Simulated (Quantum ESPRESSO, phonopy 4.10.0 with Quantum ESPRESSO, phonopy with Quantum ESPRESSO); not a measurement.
**WS2, 1 layer: phonons by finite displacements**

How does WS2, 1 layer vibrate?

Main program and level: Quantum ESPRESSO 7.5; DFT PBEsol+D3(BJ), plane waves, GBRV ultrasoft pseudopotentials (first level).

**1. The starting structure**

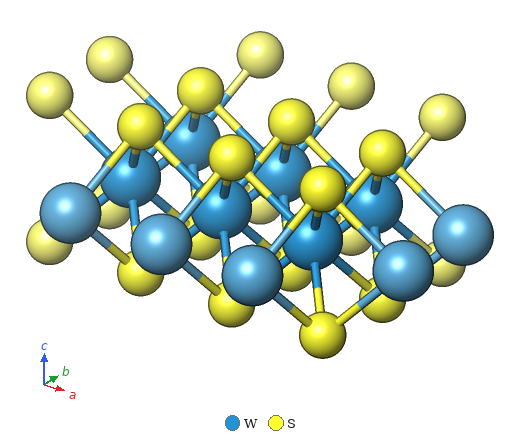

Start, viewed slightly off an axis; tungsten blue, sulfur yellow. 3×2×1 cells are drawn. Some periodic images of atoms are drawn too.

The cell holds 3 atoms: 1 W and 2 S. Its edges and angles: a = 3.155 Å, b = 3.155 Å, c = 18.140 Å, α = 90.0°, β = 90.0°, γ = 120.0°. Vacuum lies along c.

Coordinates:

```xyz
3
Lattice="1.5775 -2.7323 0.0000 1.5775 2.7323 0.0000 0.0000 0.0000 18.1400" Properties=species:S:1:pos:R:3
W     1.5775    0.9108    9.0700
S     1.5775   -0.9108   10.6400
S     1.5775   -0.9108    7.5000
```

**2. Relaxing the cell, Quantum ESPRESSO PBEsol+D3(BJ)**

A level has its own equilibrium cell, which is sought here; levels that aren't relaxed below take the first one's cell. Plane waves with GBRV ultrasoft potentials: the basis doesn't move with the atoms and converges with the cutoff.

relax.py

```python
import os
import numpy as np
from ase.io import read, write
from ase.calculators.espresso import Espresso, EspressoProfile
from ase.constraints import FixSymmetry
from ase.optimize import BFGS
from ase.filters import FrechetCellFilter

def calculator(label):
    return Espresso(profile=EspressoProfile(command='mpirun -n 8 pw.x -nk 8', pseudo_dir=os.path.abspath('pseudo')), directory=label,
                    pseudopotentials={'W': 'W.upf', 'S': 'S.upf'}, kpts=(9, 9, 1),
                    input_data=dict(ecutwfc=54.0, ecutrho=324.0, occupations='smearing', smearing='gaussian', degauss=0.002, conv_thr=1e-10,
                                    mixing_beta=0.7, electron_maxstep=200, tprnfor=True, tstress=True, vdw_corr='dft-d3', dftd3_version=4))

atoms = read('POSCAR')
atoms.set_constraint(FixSymmetry(atoms, symprec=1e-3))
atoms.calc = calculator('relax')
opt = BFGS(FrechetCellFilter(atoms, mask=[1, 1, 0, 0, 0, 1]), trajectory='relax.traj')
if not opt.run(fmax=0.002, steps=80):
    raise RuntimeError('relaxation not converged')
print('cell', atoms.cell.cellpar().round(4), 'volume per atom', round(atoms.get_volume() / len(atoms), 4))
```

POSCAR

```
W  S 
 1.0000000000000000
     1.5774999999999999   -2.7323101489399035    0.0000000000000000
     1.5774999999999999    2.7323101489399035    0.0000000000000000
     0.0000000000000000    0.0000000000000000   18.1400000000000006
 W   S  
   1   2
Direct
  0.3333333333333333  0.6666666666666666  0.5000000000000000
  0.6666666666666666  0.3333333333333334  0.5865490628445424
  0.6666666666666666  0.3333333333333334  0.4134509371554576
```

Launch:

```
$ python relax.py
```

The program printed:

```text
[clock times left out]
Step          Energy          fmax
BFGS:    0    -2820.712875        0.375166
BFGS:    1    -2820.716896        0.283506
BFGS:    2    -2820.721415        0.124961
BFGS:    3    -2820.721879        0.111762
BFGS:    4    -2820.722897        0.008095
BFGS:    5    -2820.722903        0.000751
cell [  3.1251   3.1251  18.14    90.      90.     120.    ] volume per atom 51.1409
```

Run time: 97 s. Hardware: 8 MPI ranks of Arm Neoverse V1, shared host.

Relaxation path:

| step | energy less that of the first step (eV) | largest force (eV/Å) | volume (Å³) |
| --- | --- | --- | --- |
| 1 | 0.0000 | 0.1591 | 156.37 |
| 2 | -0.0040 | 0.0714 | 155.82 |
| 3 | -0.0085 | 0.1250 | 154.30 |
| 4 | -0.0090 | 0.1118 | 154.09 |
| 5 | -0.0100 | 0.0081 | 153.40 |
| 6 | -0.0100 | 0.0007 | 153.42 |

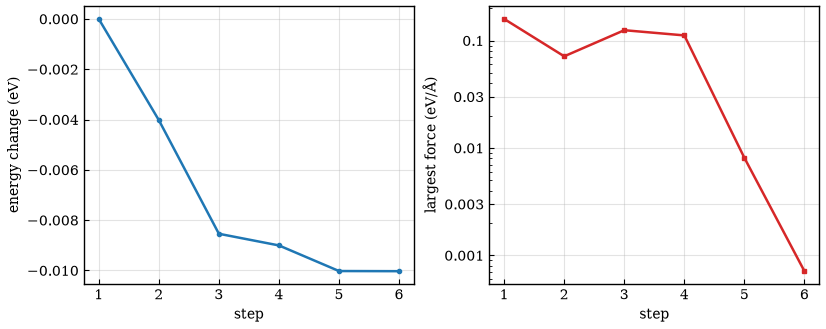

Energy and largest force along the relaxation.

| cell as run | before | after | change |
| --- | --- | --- | --- |
| a (Å) | 3.155 | 3.125 | -0.9 % |
| b (Å) | 3.155 | 3.125 | -0.9 % |

The relaxed structure:

```
CELL_PARAMETERS angstrom
1.56254 -2.70640 0.00000
1.56254 2.70640 0.00000
0.00000 0.00000 18.14000
ATOMIC_POSITIONS crystal
W 0.33333 0.66667 0.50000
S 0.66667 0.33333 0.58672
S 0.66667 0.33333 0.41328
```

Worked out from the results:

```yaml
area_per_atom: 2.819 Å²
```

The cutoff is raised for this step, since the stress converges more slowly than the forces and a low one would shrink the cell.

**3. Displaced cells, Quantum ESPRESSO PBEsol+D3(BJ) (own cell)**

Moving one atom of a 3×3×1 supercell by 0.02 Å and reading all forces gives a row of force constants; symmetry keeps the number of cells small.

forces.py

```python
import os
import numpy as np
from ase.io import read, write
from ase.calculators.espresso import Espresso, EspressoProfile
from glob import glob

def calculator(label):
    return Espresso(profile=EspressoProfile(command='mpirun -n 8 pw.x', pseudo_dir=os.path.abspath('pseudo')), directory=label,
                    pseudopotentials={'W': 'W.upf', 'S': 'S.upf'}, kpts=(3, 3, 1),
                    input_data=dict(ecutwfc=40.0, ecutrho=240.0, occupations='smearing', smearing='gaussian', degauss=0.002, conv_thr=1e-10,
                                    mixing_beta=0.7, electron_maxstep=200, tprnfor=True, tstress=False, vdw_corr='dft-d3', dftd3_version=4))

forces = []
for name in sorted(glob('POSCAR-*')):
    atoms = read(name, format='vasp')
    atoms.calc = calculator(name.replace('POSCAR', 'disp'))
    forces.append(atoms.get_forces())
    print(name, 'energy', round(atoms.get_potential_energy(), 6), 'eV  largest force', round(float(abs(forces[-1]).max()), 5), 'eV/A', flush=True)
np.save('forces.npy', np.array(forces))
```

POSCAR

```
W  S 
 1.0000000000000000
     1.5625394991821051   -2.7063978014166343    0.0000000000000000
     1.5625394991821056    2.7063978014166348    0.0000000000000000
     0.0000000000000000    0.0000000000000000   18.1400000000000006
 W   S  
   1   2
Direct
  0.3333333333333333  0.6666666666666666  0.5000000000000000
  0.6666666666666666  0.3333333333333333  0.5867238000000000
  0.6666666666666666  0.3333333333333333  0.4132762000000000
```

displace.py

```python
import phonopy
from phonopy.interface.calculator import read_crystal_structure, write_supercells_with_displacements

cell, info = read_crystal_structure('POSCAR', interface_mode='vasp')
ph = phonopy.Phonopy(cell, supercell_matrix=[3, 3, 1], primitive_matrix='P')
ph.generate_displacements(distance=0.02, is_diagonal=False)
write_supercells_with_displacements('vasp', ph.supercell, ph.supercells_with_displacements)
ph.save('phonopy_disp.yaml')
print(len(ph.supercells_with_displacements), 'displaced supercells of', len(ph.supercell), 'atoms')
```

Launch:

```
$ python displace.py
$ python forces.py
```

The program printed:

```text
POSCAR-001 energy -25385.815832 eV  largest force 0.49622 eV/A
POSCAR-002 energy -25385.815324 eV  largest force 0.62113 eV/A
POSCAR-003 energy -25385.81894 eV  largest force 0.22325 eV/A
POSCAR-004 energy -25385.818347 eV  largest force 0.32034 eV/A
POSCAR-005 energy -25385.818114 eV  largest force 0.34103 eV/A
```

Wall time 24 min (8 MPI ranks); 3.2 h of CPU time.

The largest force components lie between 0.22 and 0.62 eV/Å. The forces are taken at 40 Ry, well under the cutoff of the relaxation, so they carry a larger basis error.

**4. Force constants by phonopy, Quantum ESPRESSO PBEsol+D3(BJ) (own cell)**

Forces over shifts give the constants, symmetry fills in the rest, and the drift of the forces is removed so that the acoustic modes vanish at Γ. Only wavevectors that fit the supercell are exact.

phonons.py

```python
import numpy as np
import phonopy

ph = phonopy.load('phonopy_disp.yaml', produce_fc=False, is_nac=False)
f = np.load('forces.npy')
ph.forces = f - f.mean(axis=1, keepdims=True)
ph.produce_force_constants()
ph.symmetrize_force_constants()
ph.run_mesh([3, 3, 1], is_gamma_center=True)
for q, w, x in zip(ph.mesh.qpoints, ph.mesh.weights, ph.mesh.frequencies):
    print('q', np.round(q, 4), 'weight', w, 'THz', np.round(x, 3))
ph.run_mesh([15, 15, 1], is_gamma_center=True)
ph.run_thermal_properties(temperatures=[100, 300], cutoff_frequency=0.05)
for t, F, S, C in zip(*ph.thermal_properties.thermal_properties):
    print(f'T {t:.0f} K  F {F:.3f} kJ/mol  S {S:.3f} J/K/mol  Cv {C:.3f} J/K/mol')
```

Launch:

```
$ python phonons.py
```

The program printed:

```text
q [0. 0. 0.] weight 1 THz [-0.     0.     0.     8.941  8.941 10.776 10.776 12.566 13.278]
q [0.3333 0.     0.    ] weight 6 THz [ 3.31   3.55   5.038  9.577 10.495 10.58  10.897 11.447 12.341]
q [0.3333 0.3333 0.    ] weight 2 THz [ 4.372  4.469  5.588 10.272 10.618 10.706 10.902 11.031 11.873]
T 100 K  F 14.712 kJ/mol  S 16.741 J/K/mol  Cv 26.266 J/K/mol
T 300 K  F 6.057 kJ/mol  S 67.466 J/K/mol  Cv 62.946 J/K/mol
```

Numbers from this step:

| Item | Value |
| --- | --- |
| share of modes beyond 3i cm⁻¹ on the dense interpolated mesh | 0 |
| mean frequency | 284.8 cm⁻¹ |
| lowest frequency on the path | 0 cm⁻¹ |
| highest optical zone-centre mode (no LO-TO term) | 442.9 cm⁻¹ |
| lowest optical zone-centre mode | 298.2 cm⁻¹ |
| lowest mode on the q mesh (acoustic ones at the zone centre apart) | 110.4 cm⁻¹ |
| zero-point energy per atom | 52.94 meV |
| heat capacity at 300 K | 21.02 J/(mol atoms K) |
| vibrational entropy at 300 K | 22.65 J/(mol atoms K) |

No LO-TO term; unit eigenvectors of the mass-weighted matrix. Modes at Γ, with each element's share of the kinetic energy:

| mode | frequency (cm⁻¹) | W % | S % |
| --- | --- | --- | --- |
| 1 | 0.0 | 74 | 26 |
| 2 | 0.0 | 74 | 26 |
| 3 | 0.0 | 74 | 26 |
| 4 | 298.2 | 0 | 100 |
| 5 | 298.2 | 0 | 100 |
| 6 | 359.4 | 26 | 74 |
| 7 | 359.4 | 26 | 74 |
| 8 | 419.1 | 0 | 100 |
| 9 | 442.9 | 26 | 74 |

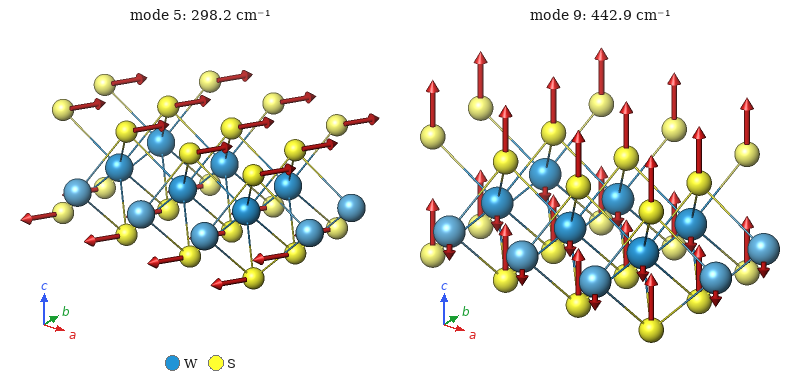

Displacement patterns of modes 5 and 9 at Γ; arrows are exaggerated. 3×2×1 cells are drawn. Some periodic images of atoms are drawn too.

Frequencies (cm⁻¹) at each irreducible wavevector; negative means imaginary. Frequencies by wavevector:

| q (fractions) | star | mode 1 | mode 2 | mode 3 | mode 4 | mode 5 | mode 6 | mode 7 | mode 8 | mode 9 |
| --- | --- | --- | --- | --- | --- | --- | --- | --- | --- | --- |
| 0 0 0 | 1 | 0 | 0 | 0 | 298.2 | 298.2 | 359.4 | 359.4 | 419.1 | 442.9 |
| 0.3333 0 0 | 6 | 110.4 | 118.4 | 168.1 | 319.4 | 350.1 | 352.9 | 363.5 | 381.8 | 411.6 |
| 0.3333 0.3333 0 | 2 | 145.8 | 149.1 | 186.4 | 342.6 | 354.2 | 357.1 | 363.6 | 367.9 | 396.1 |

Phonopy, no LO-TO term. Phonon branches along the path, in cm⁻¹:

| point | branch 1 | branch 2 | branch 3 | branch 4 | branch 5 | branch 6 | branch 7 | branch 8 | branch 9 |
| --- | --- | --- | --- | --- | --- | --- | --- | --- | --- |
| Γ | 0 | 0 | 0 | 298 | 298 | 359 | 359 | 419 | 443 |
| M | 136 | 143 | 181 | 327 | 346 | 350 | 372 | 375 | 406 |
| K | 146 | 149 | 186 | 343 | 354 | 357 | 364 | 368 | 396 |
| Γ | 0 | 0 | 0 | 298 | 298 | 359 | 359 | 419 | 443 |

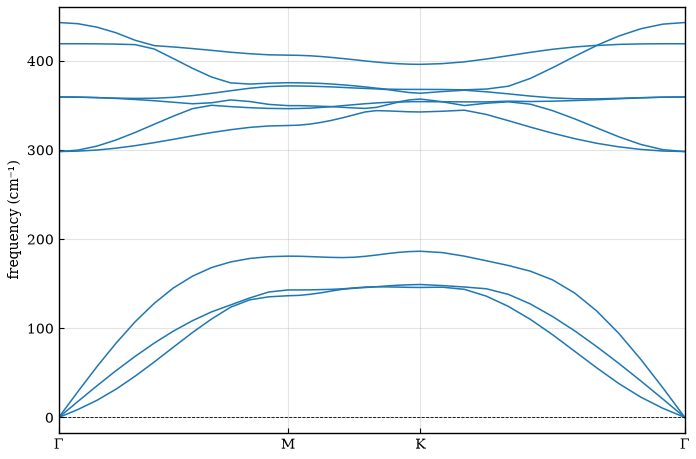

Phonon branches along the path.

The phonon density of states has structure finer than the step of the table below, so its rows give means over 25 cm⁻¹, whole bins alone (the curve runs from -10 to 466 cm⁻¹). Peaks (cm⁻¹: height): S 352.4: 0.137, 406.3: 0.0475; W 142.7: 0.0517, 178.7: 0.0351, 355.4: 0.0190.

Phonopy on the run's constants, 21x21x1 mesh, Gaussian sigma 3.4 cm-1. Phonon density of states against wavenumber; means over each step; values in 1/cm⁻¹/cell:

| wavenumber (cm⁻¹) | S | W |
| --- | --- | --- |
| 25 | 0.00107 | 0.00295 |
| 50 | 0.00167 | 0.00454 |
| 75 | 0.00251 | 0.00697 |
| 100 | 0.00356 | 0.0106 |
| 125 | 0.00631 | 0.0220 |
| 150 | 0.00557 | 0.0262 |
| 175 | 0.00376 | 0.0208 |
| 200 | 1.2e-4 | 5.4e-4 |
| 225 | 0 | 0 |
| 250 | 0 | 0 |
| 275 | 2.8e-6 | 0 |
| 300 | 0.0115 | 4.2e-5 |
| 325 | 0.0298 | 4.1e-4 |
| 350 | 0.0841 | 0.0107 |
| 375 | 0.0429 | 0.00685 |
| 400 | 0.0294 | 0.00435 |
| 425 | 0.0169 | 0.00213 |
| 450 | 8.0e-4 | 2.7e-4 |

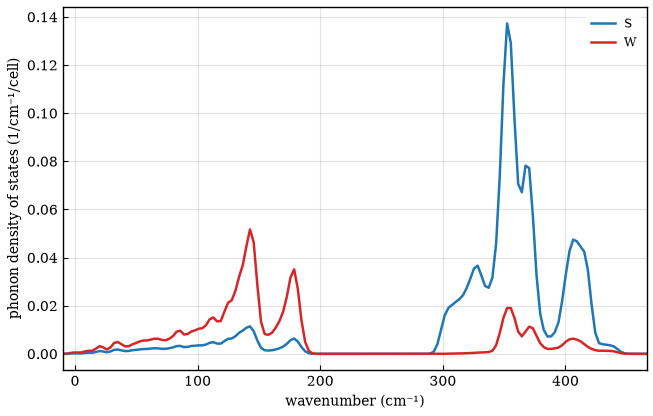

Phonon density of states against wavenumber.

Harmonic thermodynamic functions per atom, summed by phonopy over a mesh off the zone centre; melting is ignored. Thermodynamic functions:

| T (K) | F_vib (meV/atom) | S (J/mol-atom/K) | C_V (J/mol-atom/K) |
| --- | --- | --- | --- |
| 0 | 52.94 | 0 | 0 |
| 50 | 52.63 | 1.761 | 3.298 |
| 100 | 50.74 | 5.697 | 8.792 |
| 200 | 40.1 | 14.8 | 17.41 |
| 300 | 20.55 | 22.65 | 21.02 |
| 400 | -6.3 | 28.94 | 22.6 |
| 500 | -39.03 | 34.08 | 23.4 |
| 600 | -76.64 | 38.38 | 23.85 |
| 700 | -118.4 | 42.09 | 24.14 |
| 800 | -163.7 | 45.32 | 24.32 |
| 900 | -212.2 | 48.19 | 24.45 |
| 1000 | -263.5 | 50.77 | 24.54 |

The lowest mode on the 3×3×1 mesh, acoustic ones at Γ apart, lies at 110 cm⁻¹.

**5. The level's own cell, Quantum ESPRESSO PBEsol+D2**

A level has its own equilibrium cell, which is sought here; levels that aren't relaxed below take the first one's cell. Plane waves with GBRV ultrasoft potentials: the basis doesn't move with the atoms and converges with the cutoff.

The potential files stay those of the level before.

This step: DFT PBEsol+D2, plane waves, GBRV ultrasoft pseudopotentials (Quantum ESPRESSO 7.5).

Edit relax.py of step 2 so:

```diff
@@ -12,3 +12,3 @@
                     input_data=dict(ecutwfc=54.0, ecutrho=324.0, occupations='smearing', smearing='gaussian', degauss=0.002, conv_thr=1e-10,
-                                    mixing_beta=0.7, electron_maxstep=200, tprnfor=True, tstress=True, vdw_corr='dft-d3', dftd3_version=4))
+                                    mixing_beta=0.7, electron_maxstep=200, tprnfor=True, tstress=True, vdw_corr='grimme-d2'))
```

POSCAR is that of step 3.

Launch:

```
$ python relax.py
```

The program printed:

```text
[clock times left out]
Step          Energy          fmax
BFGS:    0    -2820.837027        0.144482
BFGS:    1    -2820.837610        0.120701
BFGS:    2    -2820.839385        0.061424
BFGS:    3    -2820.839502        0.044794
BFGS:    4    -2820.839609        0.003275
BFGS:    5    -2820.839609        0.000475
cell [  3.1416   3.1416  18.14    90.      90.     120.    ] volume per atom 51.6841
```

It took 1.7 min on 8 MPI ranks; 13 min of CPU time.

Relaxation path:

| step | energy less that of the first step (eV) | largest force (eV/Å) | volume (Å³) |
| --- | --- | --- | --- |
| 1 | 0.0000 | 0.0246 | 153.42 |
| 2 | -0.0006 | 0.0337 | 153.63 |
| 3 | -0.0024 | 0.0614 | 154.89 |
| 4 | -0.0025 | 0.0448 | 154.99 |
| 5 | -0.0026 | 0.0029 | 155.07 |
| 6 | -0.0026 | 0.0001 | 155.05 |

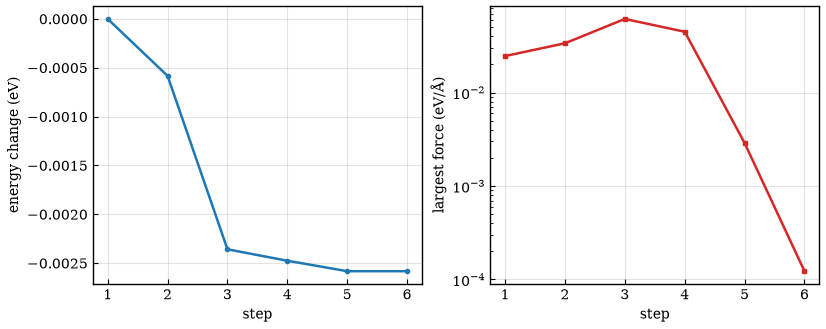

Energy and largest force along the relaxation.

| cell as run | before | after | change |
| --- | --- | --- | --- |
| a (Å) | 3.125 | 3.142 | +0.5 % |
| b (Å) | 3.125 | 3.142 | +0.5 % |

The relaxed structure:

```
CELL_PARAMETERS angstrom
1.57081 -2.72073 0.00000
1.57081 2.72073 0.00000
0.00000 0.00000 18.14000
ATOMIC_POSITIONS crystal
W 0.33333 0.66667 0.50000
S 0.66667 0.33333 0.58632
S 0.66667 0.33333 0.41368
```

Worked out from the results:

```
area per atom : 2.849 Å²
```

The cutoff is raised for this step, since the stress converges more slowly than the forces and a low one would shrink the cell.

**6. Displaced cells, Quantum ESPRESSO PBEsol+D2 (own cell)**

Edit forces.py of step 3 so:

```diff
@@ -10,3 +10,3 @@
                     input_data=dict(ecutwfc=40.0, ecutrho=240.0, occupations='smearing', smearing='gaussian', degauss=0.002, conv_thr=1e-10,
-                                    mixing_beta=0.7, electron_maxstep=200, tprnfor=True, tstress=False, vdw_corr='dft-d3', dftd3_version=4))
+                                    mixing_beta=0.7, electron_maxstep=200, tprnfor=True, tstress=False, vdw_corr='grimme-d2'))
```

POSCAR

```
W  S 
 1.0000000000000000
     1.5708147087537665   -2.7207308848380323    0.0000000000000000
     1.5708147087537663    2.7207308848380323    0.0000000000000000
     0.0000000000000000    0.0000000000000000   18.1400000000000006
 W   S  
   1   2
Direct
  0.3333333333333333  0.6666666666666666  0.5000000000000000
  0.6666666666666667  0.3333333333333333  0.5863233000000000
  0.6666666666666667  0.3333333333333333  0.4136767000000000
```

displace.py is that of step 3.

Launch:

```
$ python displace.py
$ python forces.py
```

The program printed:

```text
POSCAR-001 energy -25386.863756 eV  largest force 0.45291 eV/A
POSCAR-002 energy -25386.862904 eV  largest force 0.60585 eV/A
POSCAR-003 energy -25386.866436 eV  largest force 0.21702 eV/A
POSCAR-004 energy -25386.865793 eV  largest force 0.317 eV/A
POSCAR-005 energy -25386.865609 eV  largest force 0.33499 eV/A
```

The job ended after 25 min (8 MPI ranks; 3.3 h of CPU time).

The largest force components lie between 0.22 and 0.61 eV/Å. The forces are taken at 40 Ry, well under the cutoff of the relaxation, so they carry a larger basis error.

(Continued in part 2 of 2.)

[Host names and launcher messages were left out of these logs when they were recorded.]

[Logs are printed without paths, hosts, clocks, repeated set-up lines and the standing remarks that a program may print on its own settings, such as how far it seeks lower states.]

[Hosts, paths, dates, database ids (printed as entryN), source tags and the programs' standing remarks are cut or masked in the printed files.]
